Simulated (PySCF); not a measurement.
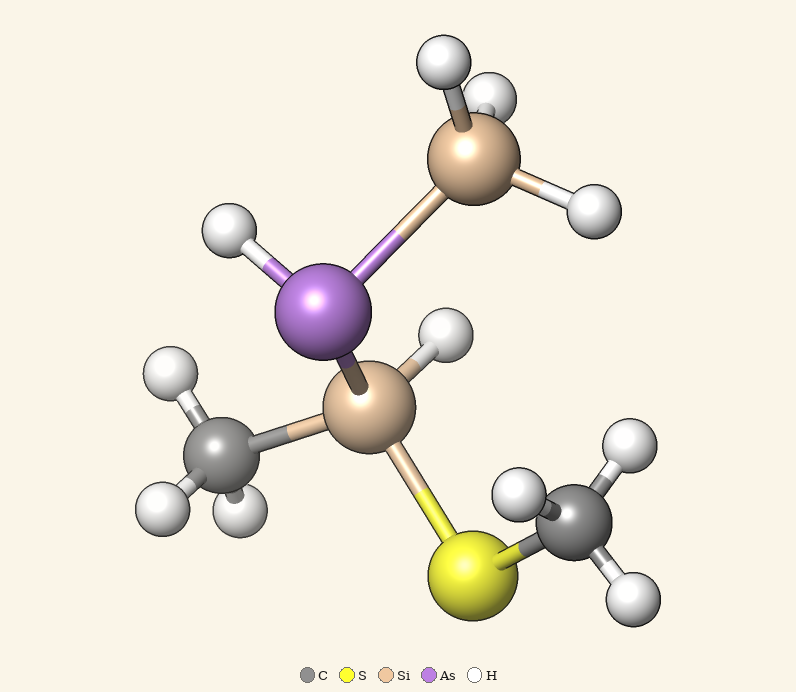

The picture shows a molecular structure as a ball-and-stick model. Every bond is drawn as one stick, whatever its order.

Computed geometry: GFN2-xTB optimisation. No frequency run is at hand to confirm it as a minimum.

**Give the formula.**

C2H11AsSSi2, 17 atoms: 2 carbon, 11 hydrogen, 1 arsenic, 1 sulfur and 2 silicon.

**What is its SMILES?**

CS[Si@@H](C)[AsH][SiH3]

More results for the same structure follow; atom numbers are the same in all pictures, views and colours differ.

**Shape**

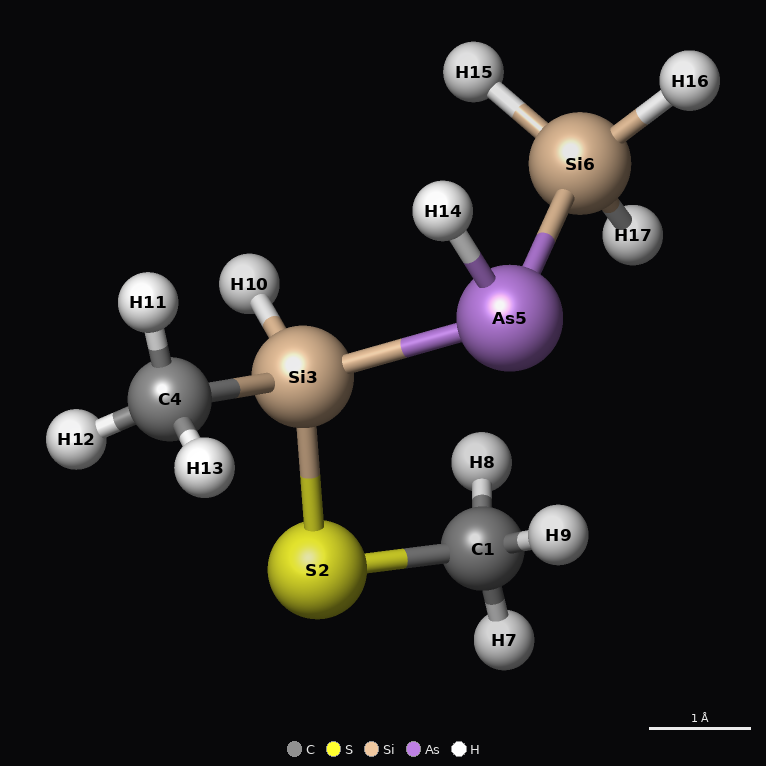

The atoms are numbered. No frequency run is at hand to confirm it as a minimum.

**How are the neighbours of atom 2 arranged?**

S2 has 2 neighbours (C1 at 1.82, Si3 at 2.17 Å); the arrangement is bent.

**Describe the coordination of atom 5.**

As5 has 3 neighbours (Si3 at 2.34, Si6 at 2.32, H14 at 1.50 Å); the arrangement is trigonal pyramidal.

**How are the neighbours of atom 3 arranged?**

Si3 has 4 neighbours (S2 at 2.17, C4 at 1.90, As5 at 2.34, H10 at 1.48 Å); the arrangement is tetrahedral.

**How are the neighbours of atom 6 arranged?**

Si6 has 4 neighbours (As5 at 2.32, H15 at 1.47, H16 at 1.47, H17 at 1.47 Å); the arrangement is tetrahedral.

**What is the dihedral angle S2–Si3–As5–Si6?**

102° in size, that is anticlinal.

**Dipole moment**

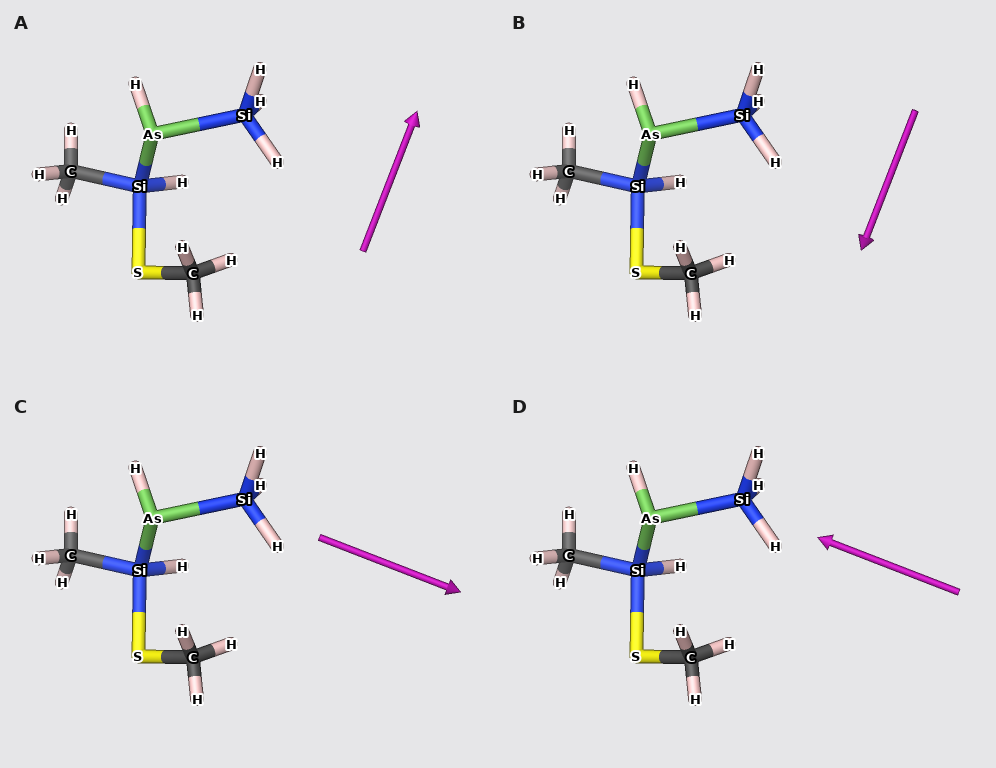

The same molecule four times, each with an arrow. No frequency run is at hand to confirm it as a minimum. Level of theory: B3LYP/def2-SVPD, gas phase (PySCF 2.14.0).

**Which arrow points along the dipole moment, from the negative to the positive end?**

A. The dipole moment is 1.17 D.

**Excitation**

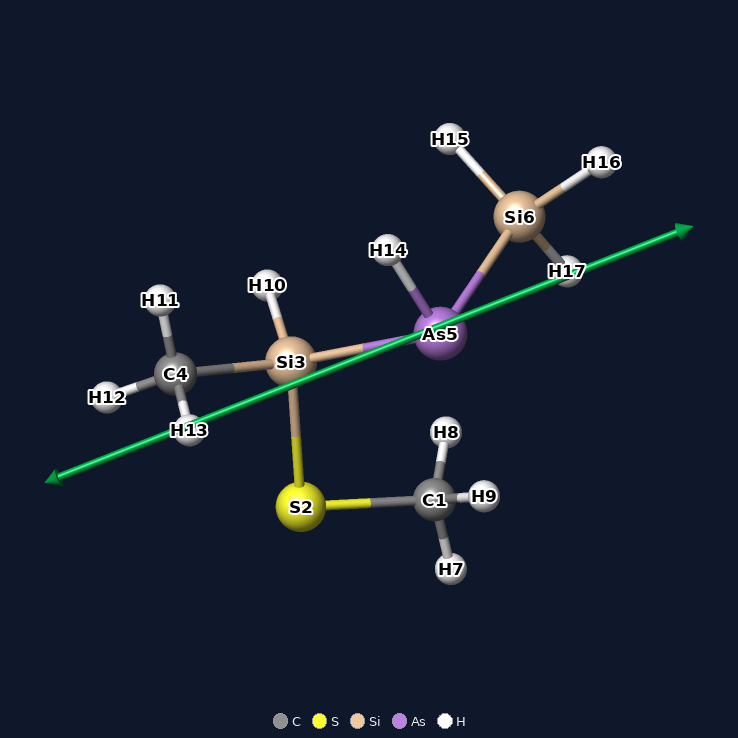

The double arrow shows the direction of the transition dipole to excited singlet state 5 (its length means nothing). No frequency run is at hand to confirm it as a minimum. Level of theory: TDDFT B3LYP/def2-SVPD, vertical, gas phase, core orbitals frozen in the response (PySCF 2.14.0).

**Where does the transition lie, and how strong is it?**

5.89 eV (211 nm), oscillator strength 0.016, mainly HOMO−1 → LUMO (weight 0.84); transition dipole 0.84 D.

**Polarisability**

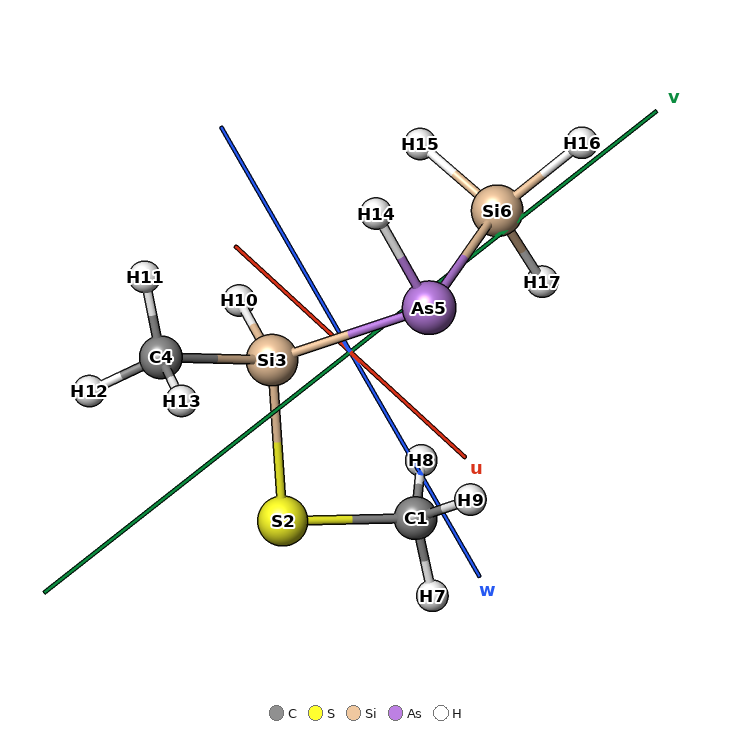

The lines u, v and w are the principal axes of the static dipole polarisability. No frequency run is at hand to confirm it as a minimum. Level of theory: B3LYP/def2-SVPD (PySCF 2.14.0).

**Along which axis is the molecule most polarisable, and along which least?**

Most along v, least along u.

**Give the three principal values.**

u 115.0, v 158.4, w 135.8 bohr³; mean 136.4, anisotropy 37.6 bohr³.

The geometry is semi-empirical. Around As, Si such bond lengths and angles can be off by a tenth of an ångström or more and by several degrees, and values that hang on the shape move with them.

The TDDFT B3LYP/def2-SVPD run behind this (17 atoms in its input) took 94 s of wall time on one thread of Arm Neoverse N1, with a peak memory of 0.96 GiB. The host was shared, so the time is rough.
